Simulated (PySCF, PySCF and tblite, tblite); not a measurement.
# C7H11FS: telling isomers apart by computed NMR, part 2 of 3

PySCF and tblite. Atoms count from 0.

### 6 GFN2-xTB relaxation, isomer B, conformer 1

The job: settings as JSON, then the geometry in Å.

```
{"job": {"xc": "GFN2-xTB", "basis": "xTB", "kind": "relax"}, "charge": 0, "multiplicity": 1}
C      2.735700     0.831600    -1.260600
S      1.214500     1.472500    -0.505500
C      0.879500     0.188600     0.622800
F      1.923600    -0.077300     1.481200
C      0.042000    -1.020600     0.267400
C     -0.912300    -1.116800    -0.899200
C     -1.851100     0.086900    -0.781400
C     -1.779500     0.525900     0.693100
C     -0.489400    -0.020900     1.230800
H      2.531200    -0.132700    -1.730100
H      3.069100     1.535700    -2.023900
H      3.510300     0.713900    -0.508300
H      0.379300    -1.978800     0.629000
H     -1.477300    -2.046900    -0.817700
H     -0.387500    -1.117600    -1.855600
H     -1.516000     0.897600    -1.417400
H     -2.871000    -0.159100    -1.085400
H     -1.853300     1.603100     0.790800
H     -2.622200     0.082000     1.248800
H     -0.530700    -0.256400     2.289200
```

Log:

```text
step      E/eV     max force
  0    -776.97789    1.283
  1    -777.03909    0.572
  2    -777.07743    0.431
  3    -777.10173    0.349
  4    -777.11399    0.358
  5    -777.12122    0.235
  6    -777.12656    0.172
  7    -777.13166    0.252
  8    -777.13732    0.294
  9    -777.14233    0.217
 10    -777.14622    0.132
 11    -777.14920    0.124
 12    -777.15161    0.144
 13    -777.15375    0.139
 14    -777.15570    0.100
 15    -777.15748    0.139
 16    -777.15927    0.145
 17    -777.16119    0.127
 18    -777.16289    0.094
 19    -777.16392    0.079
 20    -777.16440    0.040
 21    -777.16440    0.040
 22    -777.16456    0.026
 23    -777.16491    0.033
 24    -777.16501    0.032
 25    -777.16529    0.032
 26    -777.16543    0.045
 27    -777.16559    0.046
 28    -777.16572    0.036
 29    -777.16590    0.032
 30    -777.16613    0.038
 31    -777.16645    0.060
 32    -777.16685    0.067
 33    -777.16731    0.062
 34    -777.16780    0.065
 35    -777.16838    0.070
 36    -777.16909    0.103
 37    -777.16995    0.108
 38    -777.17087    0.072
 39    -777.17169    0.060
 40    -777.17237    0.069
 41    -777.17301    0.093
 42    -777.17362    0.080
 43    -777.17408    0.041
 44    -777.17436    0.028
 45    -777.17455    0.030
 46    -777.17469    0.027
 47    -777.17480    0.026
 48    -777.17488    0.020
 49    -777.17494    0.021
 50    -777.17500    0.023
 51    -777.17505    0.017
 52    -777.17510    0.015
 53    -777.17514    0.017
 54    -777.17520    0.023
 55    -777.17529    0.029
 56    -777.17538    0.028
 57    -777.17545    0.019
 58    -777.17551    0.017
 59    -777.17555    0.020
 60    -777.17560    0.017
 61    -777.17565    0.017
 62    -777.17569    0.016
 63    -777.17572    0.014
 64    -777.17576    0.018
 65    -777.17581    0.018
 66    -777.17586    0.018
 67    -777.17592    0.020
 68    -777.17597    0.019
 69    -777.17603    0.017
 70    -777.17608    0.021
 71    -777.17612    0.016
 72    -777.17616    0.014
 73    -777.17619    0.014
 74    -777.17622    0.012
 75    -777.17624    0.013
 76    -777.17626    0.011
 77    -777.17628    0.013
 78    -777.17630    0.009
 79    -777.17631    0.007
 80    -777.17632    0.007
 81    -777.17632    0.007
 82    -777.17633    0.009
 83    -777.17634    0.007
 84    -777.17635    0.007
 85    -777.17635    0.008
 86    -777.17636    0.008
 87    -777.17637    0.007
 88    -777.17638    0.008
 89    -777.17638    0.006
 90    -777.17638    0.005
 91    -777.17639    0.005
 92    -777.17639    0.003
```

The energy fell by 0.198 eV, and the atoms moved 0.17 Å (root mean square).

GFN2-xTB relaxation, isomer B, conformer 2:

The job: settings as JSON, then the geometry in Å.

```
{"job": {"xc": "GFN2-xTB", "basis": "xTB", "kind": "relax"}, "charge": 0, "multiplicity": 1}
C      3.119200     0.207900    -0.500000
S      1.574900    -0.256100    -1.341400
C      0.722200    -0.982800    -0.011600
F      1.416400    -1.991200     0.615500
C     -0.780100    -1.193300    -0.036500
C     -1.739500    -0.467600    -0.951600
C     -2.047400     0.835100    -0.205500
C     -0.766100     1.162400     0.583600
C     -0.178400    -0.189500     0.903300
H      3.615500    -0.675100    -0.103400
H      3.770300     0.708100    -1.212500
H      2.895300     0.895000     0.326100
H     -1.180400    -2.110800     0.372000
H     -2.643200    -1.048600    -1.118100
H     -1.292700    -0.250700    -1.924900
H     -2.355300     1.642900    -0.858600
H     -2.867200     0.656300     0.508200
H     -0.090400     1.760600    -0.021400
H     -1.008200     1.723900     1.494100
H     -0.170200    -0.415600     1.964700
```

Log:

```text
step      E/eV     max force
  0    -776.93251    1.450
  1    -776.99507    0.537
  2    -777.02655    0.484
  3    -777.05060    0.406
  4    -777.06630    0.446
  5    -777.07738    0.341
  6    -777.08618    0.216
  7    -777.09356    0.270
  8    -777.10117    0.328
  9    -777.10772    0.252
 10    -777.11223    0.134
 11    -777.11527    0.136
 12    -777.11773    0.142
 13    -777.12032    0.159
 14    -777.12313    0.124
 15    -777.12572    0.148
 16    -777.12788    0.137
 17    -777.12977    0.092
 18    -777.13141    0.085
 19    -777.13260    0.082
 20    -777.13331    0.063
 21    -777.13377    0.054
 22    -777.13418    0.046
 23    -777.13456    0.050
 24    -777.13488    0.049
 25    -777.13514    0.048
 26    -777.13539    0.037
 27    -777.13539    0.037
 28    -777.13551    0.031
 29    -777.13575    0.038
 30    -777.13587    0.041
 31    -777.13618    0.041
 32    -777.13641    0.045
 33    -777.13668    0.049
 34    -777.13695    0.049
 35    -777.13732    0.057
 36    -777.13782    0.070
 37    -777.13849    0.074
 38    -777.13922    0.083
 39    -777.13993    0.071
 40    -777.14059    0.062
 41    -777.14119    0.069
 42    -777.14168    0.052
 43    -777.14208    0.053
 44    -777.14251    0.061
 45    -777.14304    0.068
 46    -777.14359    0.072
 47    -777.14403    0.047
 48    -777.14436    0.040
 49    -777.14468    0.047
 50    -777.14505    0.056
 51    -777.14543    0.046
 52    -777.14574    0.053
 53    -777.14603    0.048
 54    -777.14635    0.050
 55    -777.14668    0.055
 56    -777.14695    0.041
 57    -777.14712    0.026
 58    -777.14723    0.031
 59    -777.14731    0.024
 60    -777.14737    0.022
 61    -777.14742    0.018
 62    -777.14746    0.025
 63    -777.14750    0.026
 64    -777.14754    0.018
 65    -777.14757    0.012
 66    -777.14760    0.019
 67    -777.14766    0.029
 68    -777.14773    0.032
 69    -777.14781    0.023
 70    -777.14787    0.016
 71    -777.14791    0.017
 72    -777.14797    0.028
 73    -777.14806    0.034
 74    -777.14814    0.031
 75    -777.14822    0.025
 76    -777.14828    0.023
 77    -777.14835    0.024
 78    -777.14842    0.022
 79    -777.14846    0.017
 80    -777.14849    0.014
 81    -777.14851    0.012
 82    -777.14853    0.008
 83    -777.14854    0.008
 84    -777.14855    0.006
 85    -777.14856    0.005
 86    -777.14856    0.006
 87    -777.14857    0.006
 88    -777.14858    0.007
 89    -777.14859    0.009
 90    -777.14861    0.009
 91    -777.14863    0.010
 92    -777.14864    0.010
 93    -777.14865    0.010
 94    -777.14867    0.011
 95    -777.14870    0.013
 96    -777.14873    0.010
 97    -777.14875    0.011
 98    -777.14876    0.007
 99    -777.14876    0.005
100    -777.14877    0.005
101    -777.14877    0.007
102    -777.14878    0.006
103    -777.14878    0.004
```

The energy fell by 0.216 eV, and the atoms moved 0.18 Å (root mean square).

### 7 Shieldings, isomer B, conformer 1: PBE0/pcSseg-1

The job: settings as JSON, then the geometry in Å.

```
{"job": {"xc": "PBE0", "basis": "pcSseg-1", "kind": "nmr", "pop": false}, "charge": 0, "multiplicity": 1}
C      2.539805     0.764663    -1.319091
S      1.146930     1.531468    -0.436374
C      0.800908     0.189909     0.695057
F      1.867105    -0.003345     1.545400
C      0.065478    -1.071738     0.344694
C     -0.788780    -1.094347    -0.903627
C     -1.709456     0.133442    -0.804237
C     -1.764999     0.526016     0.681115
C     -0.534167    -0.083791     1.313310
H      2.203011    -0.139924    -1.816075
H      2.883195     1.490909    -2.047860
H      3.329631     0.542650    -0.607622
H      0.507747    -2.001015     0.676868
H     -1.370587    -2.017866    -0.904048
H     -0.194667    -1.072377    -1.817892
H     -1.297512     0.954937    -1.386794
H     -2.702774    -0.086258    -1.192728
H     -1.792620     1.608442     0.805422
H     -2.647425     0.102443     1.163344
H     -0.545973    -0.263540     2.379082
```

Log:

```text
coarse grid: 17136 points
cycle   1  E = -770.6167160700  dE =  1.321e+00  |g| = 5.527e-01  |ddm| = 4.114e+00
cycle   2  E = -770.5841131585  dE =  3.260e-02  |g| = 7.337e-01  |ddm| = 9.478e-01
cycle   3  E = -770.6799350168  dE = -9.582e-02  |g| = 6.683e-02  |ddm| = 5.449e-01
cycle   4  E = -770.6806586372  dE = -7.236e-04  |g| = 3.622e-02  |ddm| = 1.092e-01
cycle   5  E = -770.6809466680  dE = -2.880e-04  |g| = 7.642e-03  |ddm| = 4.713e-02
cycle   6  E = -770.6809594995  dE = -1.283e-05  |g| = 2.233e-03  |ddm| = 1.195e-02
cycle   7  E = -770.6809606105  dE = -1.111e-06  |g| = 4.727e-04  |ddm| = 2.898e-03
final grid: 160904 points
cycle   8  E = -770.7452979483  dE = -5.743e-05  |g| = 1.080e-02  |ddm| = 4.052e-02
cycle   9  E = -770.7452767169  dE =  2.123e-05  |g| = 1.474e-02  |ddm| = 2.327e-02
cycle  10  E = -770.7453258529  dE = -4.914e-05  |g| = 1.237e-03  |ddm| = 1.415e-02
cycle  11  E = -770.7453261130  dE = -2.601e-07  |g| = 3.801e-04  |ddm| = 1.489e-03
cycle  12  E = -770.7453261397  dE = -2.670e-08  |g| = 7.338e-05  |ddm| = 3.562e-04
cycle  13  E = -770.7453261409  dE = -1.196e-09  |g| = 2.423e-05  |ddm| = 1.203e-04
cycle  14  E = -770.7453261410  dE = -1.301e-10  |g| = 5.738e-06  |ddm| = 2.924e-05
converged SCF energy = -770.7453261410

GIAO shielding tensors (ppm)
atom      isotropic    diamagn.    paramagn.     s11        s22        s33       span
  0 C      168.409     250.652     -82.243    151.515    165.868    187.844     36.329
  1 S      508.826    1057.101    -548.275    342.316    449.699    734.463    392.147
  2 C       89.381     249.151    -159.771     47.863     66.016    154.263    106.400
  3 F      348.087     475.857    -127.770    245.900    378.164    420.198    174.297
  4 C      152.505     252.418     -99.912    121.602    134.180    201.734     80.132
  5 C      156.171     245.261     -89.090    127.179    165.886    175.448     48.269
  6 C      160.302     247.828     -87.526    131.738    172.315    176.852     45.113
  7 C      156.895     245.778     -88.883    127.104    168.069    175.512     48.408
  8 C      151.524     253.636    -102.112    121.194    135.535    197.842     76.648
  9 H       29.398      30.866      -1.468     22.991     29.523     35.682     12.691
 10 H       29.789      28.559       1.230     24.679     26.263     38.424     13.745
 11 H       28.861      29.204      -0.343     22.936     27.259     36.388     13.452
 12 H       29.812      32.515      -2.703     23.938     27.091     38.406     14.467
 13 H       29.761      29.570       0.192     24.144     27.202     37.938     13.794
 14 H       29.800      29.977      -0.177     25.274     28.033     36.091     10.817
 15 H       29.350      30.139      -0.789     24.161     29.103     34.787     10.625
 16 H       30.215      29.054       1.161     24.845     27.240     38.561     13.716
 17 H       29.832      29.380       0.452     25.626     27.041     36.830     11.204
 18 H       29.763      29.295       0.468     24.008     27.216     38.064     14.057
 19 H       29.714      32.204      -2.490     23.320     27.228     38.595     15.274
```

It took 40 s on 1 thread of Arm Neoverse V1, shared host; peak memory 1 GiB.

Key values: HOMO -6.61 eV, LUMO 0.87 eV; dipole 2.00 D.

### 8 Shieldings, isomer B, conformer 2: PBE0/pcSseg-1

The job: settings as JSON, then the geometry in Å.

```
{"job": {"xc": "PBE0", "basis": "pcSseg-1", "kind": "nmr", "pop": false}, "charge": 0, "multiplicity": 1}
C      2.925819     0.327978    -0.480295
S      1.462121    -0.262395    -1.383533
C      0.629374    -1.039900    -0.001417
F      1.395228    -2.050898     0.527083
C     -0.847599    -1.264820     0.046610
C     -1.710160    -0.483953    -0.928123
C     -1.914268     0.880416    -0.253788
C     -0.657501     1.112126     0.597963
C     -0.200288    -0.279838     0.992821
H      3.444394    -0.525009    -0.052682
H      3.558343     0.827870    -1.205912
H      2.618480     1.021720     0.296982
H     -1.183965    -2.235505     0.380996
H     -2.656605    -0.990658    -1.107769
H     -1.194978    -0.368235    -1.883018
H     -2.069477     1.676756    -0.978991
H     -2.788425     0.835031     0.397473
H      0.106601     1.616424     0.003734
H     -0.868920     1.721459     1.475157
H     -0.053321    -0.507890     2.038801
```

Log:

```text
coarse grid: 17136 points
cycle   1  E = -770.6154219410  dE =  1.323e+00  |g| = 5.521e-01  |ddm| = 4.103e+00
cycle   2  E = -770.5810953851  dE =  3.433e-02  |g| = 7.367e-01  |ddm| = 9.277e-01
cycle   3  E = -770.6783690160  dE = -9.727e-02  |g| = 6.684e-02  |ddm| = 5.484e-01
cycle   4  E = -770.6791252910  dE = -7.563e-04  |g| = 3.510e-02  |ddm| = 1.089e-01
cycle   5  E = -770.6793990983  dE = -2.738e-04  |g| = 7.764e-03  |ddm| = 4.574e-02
cycle   6  E = -770.6794123015  dE = -1.320e-05  |g| = 2.368e-03  |ddm| = 1.236e-02
cycle   7  E = -770.6794135366  dE = -1.235e-06  |g| = 4.981e-04  |ddm| = 3.058e-03
final grid: 160904 points
cycle   8  E = -770.7434315688  dE = -5.273e-05  |g| = 1.055e-02  |ddm| = 4.178e-02
cycle   9  E = -770.7434117217  dE =  1.985e-05  |g| = 1.427e-02  |ddm| = 2.253e-02
cycle  10  E = -770.7434584748  dE = -4.675e-05  |g| = 1.155e-03  |ddm| = 1.354e-02
cycle  11  E = -770.7434587009  dE = -2.261e-07  |g| = 3.508e-04  |ddm| = 1.363e-03
cycle  12  E = -770.7434587231  dE = -2.226e-08  |g| = 6.875e-05  |ddm| = 3.343e-04
cycle  13  E = -770.7434587242  dE = -1.090e-09  |g| = 2.270e-05  |ddm| = 1.174e-04
cycle  14  E = -770.7434587243  dE = -1.096e-10  |g| = 5.462e-06  |ddm| = 2.792e-05
converged SCF energy = -770.7434587243

GIAO shielding tensors (ppm)
atom      isotropic    diamagn.    paramagn.     s11        s22        s33       span
  0 C      170.513     250.440     -79.926    154.813    167.808    188.919     34.106
  1 S      540.684    1056.972    -516.287    408.362    467.144    746.546    338.184
  2 C       83.740     249.597    -165.857     41.932     63.272    146.016    104.084
  3 F      345.241     475.196    -129.955    261.849    368.913    404.961    143.112
  4 C      150.792     254.725    -103.933    113.877    139.155    199.343     85.466
  5 C      155.001     247.148     -92.147    125.640    163.093    176.270     50.630
  6 C      150.369     246.217     -95.849    108.027    165.191    177.888     69.861
  7 C      154.392     245.475     -91.083    125.696    158.768    178.711     53.015
  8 C      151.800     251.691     -99.891    114.588    137.136    203.676     89.087
  9 H       28.956      29.061      -0.105     22.854     27.386     36.627     13.772
 10 H       29.878      28.497       1.381     24.564     26.282     38.789     14.225
 11 H       29.672      30.884      -1.212     23.493     29.402     36.122     12.629
 12 H       29.559      32.623      -3.064     23.226     27.018     38.434     15.208
 13 H       29.675      29.416       0.259     24.200     27.145     37.680     13.480
 14 H       30.222      29.745       0.476     24.535     30.508     35.622     11.087
 15 H       30.058      28.711       1.347     25.068     26.889     38.217     13.149
 16 H       29.908      29.544       0.365     24.033     28.159     37.533     13.500
 17 H       29.970      29.978      -0.008     24.370     30.451     35.088     10.718
 18 H       29.625      29.916      -0.292     24.380     27.204     37.290     12.909
 19 H       29.719      32.586      -2.867     23.858     26.838     38.460     14.602
```

Wall time 39 s (1 thread of Arm Neoverse V1, shared host); peak memory 1 GiB.

Key values: HOMO -6.68 eV, LUMO 0.84 eV; dipole 1.87 D.

### 9 The ensemble, isomer B: properties at PBE0/pcSseg-1

The job: settings as JSON, then the geometry in Å.

```
{"job": {"study": "conf", "smiles": "CS[C@]1(F)[C@@H]2CCC[C@@H]21", "search": {"seed": 1047, "n_embed": 90, "ff_keep": 18, "window": 2.5, "nmax": 4, "temps": [250, 298.15, 350], "t_ref": 298.15, "order": 0.0005}, "level": {"nmr": {"xc": "PBE0", "basis": "pcSseg-1"}}, "kind": "conf"}, "charge": 0, "multiplicity": 1}
C      2.539805     0.764663    -1.319091
S      1.146930     1.531468    -0.436374
C      0.800908     0.189909     0.695057
F      1.867105    -0.003345     1.545400
C      0.065478    -1.071738     0.344694
C     -0.788780    -1.094347    -0.903627
C     -1.709456     0.133442    -0.804237
C     -1.764999     0.526016     0.681115
C     -0.534167    -0.083791     1.313310
H      2.203011    -0.139924    -1.816075
H      2.883195     1.490909    -2.047860
H      3.329631     0.542650    -0.607622
H      0.507747    -2.001015     0.676868
H     -1.370587    -2.017866    -0.904048
H     -0.194667    -1.072377    -1.817892
H     -1.297512     0.954937    -1.386794
H     -2.702774    -0.086258    -1.192728
H     -1.792620     1.608442     0.805422
H     -2.647425     0.102443     1.163344
H     -0.545973    -0.263540     2.379082
```

Log:

```text
conformer  sym    E(xTB)   E(DFT)   G(298.15 K)  weight  dipole/D
    1     C1      0.000    0.000    0.000   0.9082    1.997
    2     C1      0.637    1.308    1.358   0.0919    1.869

mean shielding (ppm) by class
class atoms           250 K   298.15 K      350 K
  0 C  0            168.541    168.602    168.666
  1 S  1            510.818    511.753    512.722
  2 C  2             89.028     88.863     88.691
  3 F  3            347.909    347.826    347.739
  4 C  4,8           151.97    151.949    151.927
  5 C  5,7          156.418    156.364    156.308
  6 C  6            159.681    159.389    159.087
  7 H  9,10,11       29.359     29.363     29.368
  8 H  12,19         29.755     29.752     29.748
  9 H  13,18         29.755     29.752     29.748
 10 H  14,17         29.833     29.841      29.85
 11 H  15            29.395     29.415     29.437
 12 H  16            30.196     30.187     30.178
```

The search (ETKDG and KDG, MMFF94s, GFN2-xTB) embedded 90 structures, kept 2 distinct ones after the force field and 2 after xTB; 2 were carried on (window 2.5 kcal/mol at the search's own energies). Energies: PBE0/pcSseg-1 with D3(BJ).

Conformer by conformer (298 K):

```csv
no.,group,mirror pair,ΔE xTB,ΔE DFT,ΔG,weight (%),μ (D),C0–S1–C2–F3 (°),"A, B, C (GHz)"
1,C1,yes,0.00,0.00,0.00,90.8,2.00,64,"2.09, 1.22, 1.05"
2,C1,yes,0.64,1.31,1.36,9.2,1.87,-61,"2.21, 1.14, 1.01"
```

Energies in kcal/mol. ΔG holds xTB vibrations and rotation, symmetry numbers and mirror pairs.

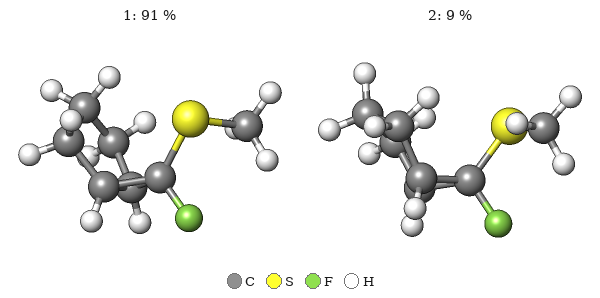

Conformers, most populated first.

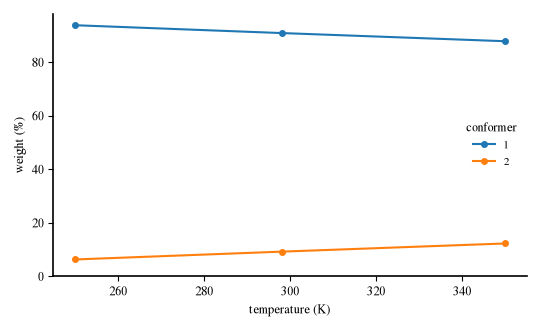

Weights against temperature.

How the weights hang on the way they are made:

```csv
scheme,1,2,mean μ (D)
DFT free energy,91,9,1.99
"DFT energy, symmetry counted",90,10,1.98
DFT energy alone,90,10,1.98
"xTB energy, symmetry counted",75,25,1.96
xTB free energy,76,24,1.97
lowest conformer only,100,0,2.00
equal weights,50,50,1.93
```

Shifts against references run at the same level (³³S CS2 504, ¹³C TMS 186.9, ¹H TMS 31.72, ¹⁹F CFCl3 170.9 ppm of shielding), by class of atoms, at 298 K:

```csv
atoms,environment,no. 1,no. 2,average
C2,three-membered-ring carbon bearing a halogen,97.5,103.2,98.1
"C4, C8",three-membered-ring carbon,34.9,35.6,35.0
"C5, C7",sp3 CH2 in a ring,30.4,32.2,30.6
C6,sp3 CH2 in a ring,26.6,36.6,27.5
C0,methyl carbon bonded to S,18.5,16.4,18.3
"H9, H10, H11",hydrogen on a methyl carbon bonded to S,2.37,2.21,2.35
H15,hydrogen on an sp3 CH2 in a ring,2.37,1.66,2.30
"H12, H19",hydrogen on a three-membered-ring carbon,1.95,2.08,1.96
"H13, H18",hydrogen on an sp3 CH2 in a ring,1.95,2.07,1.96
"H14, H17",hydrogen on an sp3 CH2 in a ring,1.90,1.62,1.88
H16,hydrogen on an sp3 CH2 in a ring,1.50,1.81,1.53
S1,sulfide sulfur,-5,-37,-8
F3,fluorine on an sp3 carbon,-177.1,-174.3,-176.9
```

Effective distances for nuclear Overhauser effects, ⟨r⁻⁶⟩^(−1/6) over all pairs of two classes (Å): H15···H16 1.76; H13···H14 1.98; H14···H15 2.35; H13···H16 2.36; H12···H13 2.72; H14···H16 2.79; H13···H15 2.98; H12···H14 3.06.

(Continued in part 3 of 3.)
